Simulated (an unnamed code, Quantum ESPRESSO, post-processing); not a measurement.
# 1T-TiSe2, layer by layer, part 6 of 9

Wanted: polarisability and band edges of 1T-TiSe2, layer by layer.

Quantum ESPRESSO 7.5; plane-wave DFT, PBE, GBRV ultrasoft pseudopotentials; geometry by the unnamed code with PAW datasets.

So far. Step 12 (SCF with pw.x, 2 layers: field 0.1 V/Å): By band count these two levels touch or overlap: there is no gap, and they are no band edges. Step 13 (Potential by pp.x, 2 layers): The slope in the vacuum is 0.100 eV/Å for an applied 0.10 V/Å, as it should be.

**14. Bands along a path, 2 layers: no field**

File n2.f0.bands.in:

```
&control
  prefix = 'n2.f0.bands'
  outdir = './out'
  pseudo_dir = './pseudo'
  calculation = 'bands'
  tefield = .true.
  dipfield = .true.
/
&system
  ibrav = 0
  nat = 6
  ntyp = 2
  ecutwfc = 40
  ecutrho = 200
  occupations = 'smearing'
  smearing = 'fd'
  degauss = 0.004
  edir = 3
  emaxpos = 0.97
  eopreg = 0.04
  eamp = 0.0
  nbnd = 28
/
&electrons
  conv_thr = 1e-07
  mixing_beta = 0.4
  electron_maxstep = 120
  mixing_mode = 'local-TF'
/
ATOMIC_SPECIES
  Se  78.9710  se_pbe_v1.uspp.F.UPF
  Ti  47.8670  ti_pbe_v1.4.uspp.F.UPF
CELL_PARAMETERS angstrom
  3.47848840768677 0.00000000000000 0.00000000000000
  -1.73924420384338 3.01245932782642 0.00000000000000
  0.00000000000000 0.00000000000000 27.10987518240000
ATOMIC_POSITIONS crystal
  Se  0.666666666667 0.333333333333 0.332858666604
  Ti  -0.000000000000 -0.000000000000 0.390870119613
  Se  0.333333333333 0.666666666667 0.448131398184
  Se  0.666666666667 0.333333333333 0.551868602418
  Ti  0.000000000000 0.000000000000 0.609129879069
  Se  0.333333333333 0.666666666667 0.667141334112
K_POINTS crystal_b
4
  0.0000000000 0.0000000000 0.0000000000 12
  0.5000000000 0.0000000000 0.0000000000 12
  0.3333333333 0.3333333333 0.0000000000 12
  0.0000000000 0.0000000000 0.0000000000 1
```

On the command line:

```sh
$ cp -r out/n2.f0.save out/n2.f0.bands.save
$ cp out/n2.f0.xml out/n2.f0.bands.xml
$ OMP_NUM_THREADS=1 mpirun -n 8 pw.x -nk 8 -in n2.f0.bands.in > n2.f0.bands.out
```

Log:

```text
[banner, memory and clock lines left out]
Program PWSCF v.7.5 starts

          URL

     Presently no symmetry can be used with electric field

     Atomic positions and unit cell read from directory:
     ./out/n2.f0.bands.save/

     G-vector sticks info

     bravais-lattice index     =            0
     lattice parameter (alat)  =       6.5734  a.u.
     unit-cell volume          =    1917.0607 (a.u.)^3
     number of atoms/cell      =            6
     number of atomic types    =            2
     number of electrons       =        48.00
     number of Kohn-Sham states=           28
     kinetic-energy cutoff     =      40.0000  Ry
     charge density cutoff     =     200.0000  Ry
     Exchange-correlation=  SLA  PW   PBX  PBC
                           (   1   4   3   4   0   0   0)

     celldm(1)=   6.573390  celldm(2)=   0.000000  celldm(3)=   0.000000
     celldm(4)=   0.000000  celldm(5)=   0.000000  celldm(6)=   0.000000

     crystal axes: (cart. coord. in units of alat)
               a(1) = (   1.000000   0.000000   0.000000 )
               a(2) = (  -0.500000   0.866025   0.000000 )
               a(3) = (   0.000000   0.000000   7.793579 )

     reciprocal axes: (cart. coord. in units 2 pi/alat)
               b(1) = (  1.000000  0.577350 -0.000000 )
               b(2) = (  0.000000  1.154701  0.000000 )
               b(3) = (  0.000000 -0.000000  0.128311 )

     PseudoPot. # 1 for Se read from file:
     ./pseudo/se_pbe_v1.uspp.F.UPF
     Pseudo is Ultrasoft + core correction, Zval =  6.0
     Generated by new atomic code, or converted to UPF format
     Using radial grid of  877 points,  6 beta functions with:
                l(1) =   0
                l(2) =   0
                l(3) =   1
                l(4) =   1
                l(5) =   2
                l(6) =   2
     Q(r) pseudized with  8 coefficients,  rinner =    1.300   1.300   1.300
                                                       1.300   1.300

     PseudoPot. # 2 for Ti read from file:
     ./pseudo/ti_pbe_v1.4.uspp.F.UPF
     Pseudo is Ultrasoft + core correction, Zval = 12.0
     Generated by new atomic code, or converted to UPF format
     Using radial grid of  851 points,  6 beta functions with:
                l(1) =   0
                l(2) =   0
                l(3) =   1
                l(4) =   1
                l(5) =   2
                l(6) =   2
     Q(r) pseudized with  6 coefficients,  rinner =    1.000   1.000   1.000
                                                       1.000   1.000

     atomic species   valence    mass     pseudopotential
     Se                6.00    78.97100     Se( 1.00)
     Ti               12.00    47.86700     Ti( 1.00)

     No symmetry found

   Cartesian axes

     site n.     atom                  positions (alat units)
         1        Se     tau(   1) = (   0.5000000   0.2886751   2.5941604  )
         2        Ti     tau(   2) = (   0.0000000   0.0000000   3.0462773  )
         3        Se     tau(   3) = (  -0.0000000   0.5773503   3.4925476  )
         4        Se     tau(   4) = (   0.5000000   0.2886751   4.3010317  )
         5        Ti     tau(   5) = (   0.0000000   0.0000000   4.7473020  )
         6        Se     tau(   6) = (  -0.0000000   0.5773503   5.1994189  )

     number of k points=    37  Fermi-Dirac smearing, width (Ry)=  0.0040
                       cart. coord. in units 2pi/alat
        k(    1) = (   0.0000000   0.0000000   0.0000000), wk =   0.0540541
        k(    2) = (   0.0416667   0.0240563   0.0000000), wk =   0.0540541
        k(    3) = (   0.0833333   0.0481125   0.0000000), wk =   0.0540541
        k(    4) = (   0.1250000   0.0721688   0.0000000), wk =   0.0540541
        k(    5) = (   0.1666667   0.0962250   0.0000000), wk =   0.0540541
        k(    6) = (   0.2083333   0.1202813   0.0000000), wk =   0.0540541
        k(    7) = (   0.2500000   0.1443376   0.0000000), wk =   0.0540541
        k(    8) = (   0.2916667   0.1683938   0.0000000), wk =   0.0540541
        k(    9) = (   0.3333333   0.1924501   0.0000000), wk =   0.0540541
        k(   10) = (   0.3750000   0.2165064   0.0000000), wk =   0.0540541
        k(   11) = (   0.4166667   0.2405626   0.0000000), wk =   0.0540541
        k(   12) = (   0.4583333   0.2646189   0.0000000), wk =   0.0540541
        k(   13) = (   0.5000000   0.2886751   0.0000000), wk =   0.0540541
        k(   14) = (   0.4861111   0.3127314   0.0000000), wk =   0.0540541
        k(   15) = (   0.4722222   0.3367877   0.0000000), wk =   0.0540541
        k(   16) = (   0.4583333   0.3608439   0.0000000), wk =   0.0540541
        k(   17) = (   0.4444444   0.3849002   0.0000000), wk =   0.0540541
        k(   18) = (   0.4305556   0.4089564   0.0000000), wk =   0.0540541
        k(   19) = (   0.4166667   0.4330127   0.0000000), wk =   0.0540541
        k(   20) = (   0.4027778   0.4570690   0.0000000), wk =   0.0540541
        k(   21) = (   0.3888889   0.4811252   0.0000000), wk =   0.0540541
        k(   22) = (   0.3750000   0.5051815   0.0000000), wk =   0.0540541
        k(   23) = (   0.3611111   0.5292377   0.0000000), wk =   0.0540541
        k(   24) = (   0.3472222   0.5532940   0.0000000), wk =   0.0540541
        k(   25) = (   0.3333333   0.5773503   0.0000000), wk =   0.0540541
        k(   26) = (   0.3055556   0.5292377   0.0000000), wk =   0.0540541
        k(   27) = (   0.2777778   0.4811252   0.0000000), wk =   0.0540541
        k(   28) = (   0.2500000   0.4330127   0.0000000), wk =   0.0540541
        k(   29) = (   0.2222222   0.3849002   0.0000000), wk =   0.0540541
        k(   30) = (   0.1944444   0.3367877   0.0000000), wk =   0.0540541
        k(   31) = (   0.1666667   0.2886751   0.0000000), wk =   0.0540541
        k(   32) = (   0.1388889   0.2405626   0.0000000), wk =   0.0540541
        k(   33) = (   0.1111111   0.1924501   0.0000000), wk =   0.0540541
        k(   34) = (   0.0833333   0.1443376   0.0000000), wk =   0.0540541
        k(   35) = (   0.0555556   0.0962250   0.0000000), wk =   0.0540541
        k(   36) = (   0.0277778   0.0481125   0.0000000), wk =   0.0540541
        k(   37) = (   0.0000000   0.0000000   0.0000000), wk =   0.0540541

     Dense  grid:    91617 G-vectors     FFT dimensions: (  30,  30, 240)

     Smooth grid:    65433 G-vectors     FFT dimensions: (  27,  27, 216)

     Check: negative core charge=   -0.000001

     The potential is recalculated from file :
     ./out/n2.f0.bands.save/charge-density

     negative rho (up, down):  6.245E-03 0.000E+00

     Adding external electric field

     Computed dipole along edir(3) :
        Dipole               -0.0000 Ry au,         -0.0000 Debye
[...]
-11.7969 -11.6177 -11.4789 -11.4463  -4.5735  -4.5590  -3.7329  -3.3204
    -2.1661  -2.0608  -1.6791  -1.5552  -1.5211  -0.8335  -0.4073  -0.1724
     0.5758   0.7361   2.2174   2.2186

          k = 0.4861 0.3127 0.0000 (  8140 PWs)   bands (ev):

   -56.7838 -56.7838 -33.1113 -33.1113 -33.0318 -33.0318 -33.0042 -33.0041
   -11.7937 -11.6151 -11.4771 -11.4452  -4.5653  -4.5501  -3.7288  -3.3189
    -2.1649  -2.0575  -1.6919  -1.5990  -1.4832  -0.8405  -0.4841  -0.2558
     0.6375   0.7947   2.2189   2.2195

          k = 0.4722 0.3368 0.0000 (  8162 PWs)   bands (ev):

   -56.7838 -56.7838 -33.1106 -33.1105 -33.0333 -33.0333 -33.0040 -33.0040
   -11.7842 -11.6074 -11.4716 -11.4419  -4.5408  -4.5236  -3.7164  -3.3145
    -2.1617  -2.0480  -1.7292  -1.6582  -1.4416  -0.8642  -0.6737  -0.4529
     0.7725   0.9338   2.2224   2.2235

          k = 0.4583 0.3608 0.0000 (  8158 PWs)   bands (ev):

   -56.7837 -56.7837 -33.1093 -33.1093 -33.0358 -33.0357 -33.0038 -33.0038
   -11.7687 -11.5951 -11.4627 -11.4365  -4.5002  -4.4797  -3.6962  -3.3078
    -2.1586  -2.0347  -1.7884  -1.7171  -1.4125  -0.9588  -0.8650  -0.6993
     0.9248   1.1004   2.2286   2.2313

          k = 0.4444 0.3849 0.0000 (  8162 PWs)   bands (ev):

   -56.7836 -56.7836 -33.1075 -33.1075 -33.0391 -33.0390 -33.0036 -33.0036
   -11.7479 -11.5792 -11.4508 -11.4291  -4.4438  -4.4188  -3.6690  -3.2999
    -2.1593  -2.0247  -1.8646  -1.7734  -1.3992  -1.2097  -0.9604  -0.9336
     1.0743   1.2659   2.2393   2.2414

          k = 0.4306 0.4090 0.0000 (  8154 PWs)   bands (ev):

   -56.7835 -56.7835 -33.1052 -33.1052 -33.0431 -33.0431 -33.0033 -33.0032
   -11.7226 -11.5610 -11.4363 -11.4198  -4.3721  -4.3414  -3.6360  -3.2918
    -2.1714  -2.0528  -1.9339  -1.8292  -1.4603  -1.4044  -1.2084  -1.0026
     1.2163   1.4195   2.2509   2.2553

          k = 0.4167 0.4330 0.0000 (  8162 PWs)   bands (ev):

   -56.7833 -56.7833 -33.1026 -33.1025 -33.0478 -33.0478 -33.0029 -33.0029
   -11.6937 -11.5423 -11.4198 -11.4086  -4.2858  -4.2485  -3.5988  -3.2850
    -2.2119  -2.1814  -1.9620  -1.8899  -1.6545  -1.4437  -1.3928  -1.0826
     1.3510   1.5579   2.2554   2.2755

          k = 0.4028 0.4571 0.0000 (  8164 PWs)   bands (ev):

   -56.7832 -56.7832 -33.0995 -33.0995 -33.0529 -33.0529 -33.0026 -33.0026
   -11.6625 -11.5251 -11.4023 -11.3956  -4.1857  -4.1410  -3.5600  -3.2808
    -2.3816  -2.3146  -2.0091  -1.9460  -1.7486  -1.5479  -1.4475  -1.1696
     1.4800   1.6809   2.2511   2.2947

          k = 0.3889 0.4811 0.0000 (  8168 PWs)   bands (ev):

   -56.7830 -56.7830 -33.0960 -33.0960 -33.0584 -33.0583 -33.0022 -33.0022
   -11.6304 -11.5115 -11.3846 -11.3814  -4.0731  -4.0208  -3.5230  -3.2799
    -2.6124  -2.4912  -2.0856  -1.9707  -1.7637  -1.6076  -1.4860  -1.2574
     1.6046   1.7884   2.2369   2.2944

          k = 0.3750 0.5052 0.0000 (  8164 PWs)   bands (ev):

   -56.7829 -56.7829 -33.0922 -33.0922 -33.0639 -33.0639 -33.0019 -33.0019
   -11.5988 -11.5032 -11.3681 -11.3668  -3.9498  -3.8909  -3.4931  -3.2820
    -2.8411  -2.7029  -2.1610  -1.9639  -1.7530  -1.6481  -1.5110  -1.3392
     1.7254   1.8788   2.2142   2.2515

          k = 0.3611 0.5292 0.0000 (  8166 PWs)   bands (ev):

   -56.7828 -56.7828 -33.0882 -33.0882 -33.0694 -33.0694 -33.0017 -33.0017
   -11.5692 -11.5016 -11.3542 -11.3538  -3.8191  -3.7577  -3.4790  -3.2844
    -3.0437  -2.9125  -2.2210  -1.9351  -1.7412  -1.6950  -1.5133  -1.4083
     1.8415   1.9477   2.1851   2.1908

          k = 0.3472 0.5533 0.0000 (  8168 PWs)   bands (ev):

   -56.7827 -56.7827 -33.0839 -33.0839 -33.0746 -33.0746 -33.0015 -33.0015
   -11.5430 -11.5074 -11.3446 -11.3445  -3.6880  -3.6396  -3.4991  -3.2767
    -3.1903  -3.0941  -2.2593  -1.8936  -1.7421  -1.7393  -1.5010  -1.4587
     1.9476   1.9893   2.1314   2.1506

          k = 0.3333 0.5774 0.0000 (  8184 PWs)   bands (ev):

   -56.7827 -56.7827 -33.0798 -33.0798 -33.0791 -33.0791 -33.0015 -33.0014
   -11.5216 -11.5216 -11.3410 -11.3410  -3.5860  -3.5860  -3.5617  -3.2399
    -3.2398  -3.2074  -2.2724  -1.8676  -1.7544  -1.7544  -1.4855  -1.4855
     2.0022   2.0063   2.1130   2.1130

          k = 0.3056 0.5292 0.0000 (  8161 PWs)   bands (ev):

   -56.7828 -56.7828 -33.0871 -33.0871 -33.0702 -33.0701 -33.0017 -33.0017
   -11.5784 -11.4987 -11.3578 -11.3577  -3.7557  -3.7046  -3.5022  -3.3124
    -3.0552  -2.9380  -2.2237  -1.9124  -1.8450  -1.6084  -1.4723  -1.4653
     1.9168   1.9604   2.0527   2.2631

          k = 0.2778 0.4811 0.0000 (  8175 PWs)   bands (ev):

   -56.7832 -56.7832 -33.0914 -33.0914 -33.0607 -33.0607 -33.0027 -33.0026
   -11.6797 -11.5168 -11.4099 -11.4062  -3.8265  -3.8027  -3.5256  -3.3155
    -2.7228  -2.5722  -2.0965  -2.0125  -1.9222  -1.5194  -1.3744  -1.3568
     1.8195   1.8628   2.0187   2.2717

          k = 0.2500 0.4330 0.0000 (  8191 PWs)   bands (ev):

   -56.7839 -56.7838 -33.0916 -33.0915 -33.0515 -33.0515 -33.0043 -33.0042
   -11.8290 -11.6060 -11.4939 -11.4625  -3.7722  -3.7641  -3.5063  -3.2729
    -2.3712  -2.2450  -2.2026  -1.9110  -1.8679  -1.6017  -1.1771  -1.1126
     1.7340   1.7350   1.9819   2.2461

          k = 0.2222 0.3849 0.0000 (  8205 PWs)   bands (ev):

   -56.7848 -56.7848 -33.0874 -33.0874 -33.0428 -33.0428 -33.0066 -33.0065
   -12.0212 -11.7647 -11.6012 -11.5209  -3.6750  -3.5907  -3.3464  -3.1748
    -2.5068  -2.0340  -1.9297  -1.8048  -1.6771  -1.5918  -0.9556  -0.8242
     1.5925   1.6440   1.9440   2.2192

          k = 0.1944 0.3368 0.0000 (  8195 PWs)   bands (ev):

   -56.7860 -56.7860 -33.0792 -33.0792 -33.0348 -33.0348 -33.0094 -33.0094
   -12.2421 -11.9638 -11.7226 -11.5910  -3.6142  -3.3382  -3.0478  -2.9941
    -2.6954  -2.0462  -1.7380  -1.5392  -1.4003  -1.3841  -0.7296  -0.5238
     1.4654   1.5536   1.9223   2.1726

          k = 0.1667 0.2887 0.0000 (  8185 PWs)   bands (ev):

   -56.7874 -56.7873 -33.0678 -33.0678 -33.0277 -33.0277 -33.0127 -33.0127
   -12.4732 -12.1798 -11.8493 -11.6710  -3.6419  -3.1339  -2.9556  -2.7005
    -2.4158  -2.1394  -1.5059  -1.3171  -1.0866  -1.0811  -0.5375  -0.2290
     1.3786   1.4853   1.9349   2.1119

          k = 0.1389 0.2406 0.0000 (  8185 PWs)   bands (ev):

   -56.7888 -56.7888 -33.0544 -33.0544 -33.0218 -33.0218 -33.0160 -33.0160
   -12.6969 -12.3931 -11.9728 -11.7546  -3.8029  -3.0770  -2.8520  -2.4490
    -1.9313  -1.8723  -1.3369  -1.1670  -0.7574  -0.7082  -0.4000   0.0300
     1.3370   1.4532   1.9880   2.0574

          k = 0.1111 0.1925 0.0000 (  8225 PWs)   bands (ev):

   -56.7902 -56.7902 -33.0404 -33.0404 -33.0201 -33.0201 -33.0161 -33.0161
   -12.8982 -12.5877 -12.0853 -11.8344  -4.0146  -3.1666  -2.6344  -2.2362
    -1.5405  -1.4637  -1.0308  -0.9655  -0.5645  -0.3037  -0.2026   0.2133
     1.3282   1.4506   2.0218   2.0336

          k = 0.0833 0.1443 0.0000 (  8249 PWs)   bands (ev):

   -56.7914 -56.7914 -33.0274 -33.0274 -33.0229 -33.0228 -33.0125 -33.0125
   -13.0657 -12.7510 -12.1799 -11.9039  -4.2095  -3.3040  -2.3546  -1.9794
    -1.3927  -1.3791  -0.6467  -0.4864  -0.3859   0.0607   0.1543   0.3339
     1.3350   1.4564   1.9678   1.9687

          k = 0.0556 0.0962 0.0000 (  8271 PWs)   bands (ev):

   -56.7924 -56.7923 -33.0252 -33.0252 -33.0169 -33.0168 -33.0098 -33.0098
   -13.1910 -12.8738 -12.2513 -11.9575  -4.3600  -3.4252  -2.0408  -1.7168
    -1.3974  -1.3628  -0.8275   0.0425   0.2402   0.2703   0.5382   0.6141
     1.3450   1.4523   1.7832   1.8277

          k = 0.0278 0.0481 0.0000 (  8269 PWs)   bands (ev):

   -56.7930 -56.7930 -33.0267 -33.0267 -33.0100 -33.0100 -33.0082 -33.0082
   -13.2683 -12.9499 -12.2957 -11.9912  -4.4541  -3.5047  -1.7126  -1.5049
    -1.4121  -1.3734  -1.0856   0.0380   0.7758   0.8515   0.9129   0.9714
     1.3523   1.4148   1.5299   1.5995

          k = 0.0000 0.0000 0.0000 (  8275 PWs)   bands (ev):

   -56.7932 -56.7932 -33.0272 -33.0272 -33.0076 -33.0076 -33.0076 -33.0076
   -13.2945 -12.9757 -12.3107 -12.0027  -4.4860  -3.5321  -1.4186  -1.4186
    -1.3958  -1.3799  -1.3799  -0.0019   1.2155   1.2155   1.2429   1.2429
     1.2540   1.2540   1.3593   1.3593

     XML data file, pseudopotentials, collected wavefunctions

[key lines of the parts left out:]
Dipole field         -0.0000 Ry au,
```

Numbers from this step:

- dipole along the normal: 0 e·Å
- valence top, on the run's zero: 1.243 eV
- conduction bottom, on the run's zero: 0.5758 eV

Band numbers count within the set of bands kept for display. Electronic bands along the path, in eV, zero at the Fermi level; # counts the bands kept:

```
point     #9    #10    #11    #12    #13   #14   #15   #16
    Γ   0.52   0.52   0.55   0.55   0.56  0.56  0.67  0.67
    M  -2.21  -1.53  -1.10  -0.87  -0.12  0.04  1.52  1.53
    K  -2.45  -2.45  -2.18  -2.18   1.31  1.31  1.42  1.42
    Γ   0.52   0.52   0.55   0.55   0.56  0.56  0.67  0.67
```

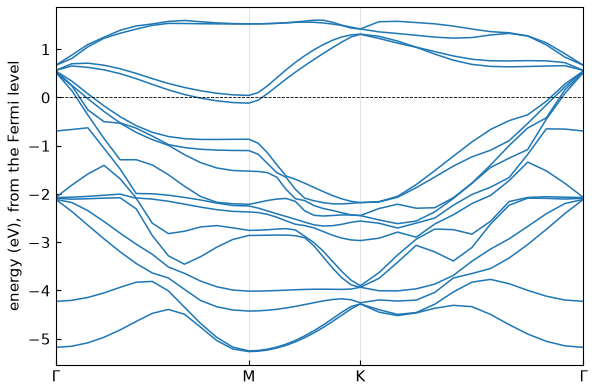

Electronic bands along the path.

By band count these two levels touch or overlap: there is no gap, and they are no band edges.

**15. Polarisability from the dipole between 0 and 0.1 V/A, 2 layers**

Numbers from this step:

| Item | Value |
| --- | --- |
| polarisability a cell | 9.357 Å³ |
| sheet polarisability 4πα/A | 11.22 Å |

Table of change of the potential energy, second field less first by z:

```
z (Å)  change of the potential energy, second field less first (eV)
    0                                                        -0.397
    2                                                        -0.594
    4                                                        -0.394
    6                                                        -0.194
    8                                                       -0.0279
   10                                                      -0.00587
   12                                                      -0.00189
   14                                                       0.00149
   16                                                       0.00300
   18                                                       0.00610
   20                                                        0.0901
   22                                                         0.284
   24                                                         0.484
   26                                                         0.684
```

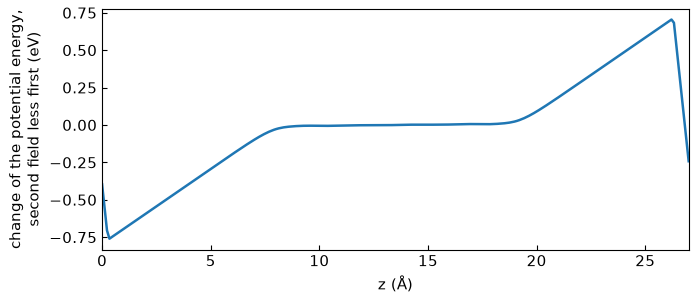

Change of the potential energy, second field less first against z.

[end of part 6 of 9]

[Logs are printed without paths, hosts, clocks, repeated set-up lines and the standing remarks that a program may print on its own settings, such as how far it seeks lower states.]

[Hosts, paths, dates, database ids (printed as entryN), source tags and the programs' standing remarks are cut or masked in the printed files.]

[Maps of the electrostatic potential energy from the unnamed code leave out the sawtooth potential of an applied field or a dipole correction, so their vacuum need not be flat; planar profiles and work functions include it.]
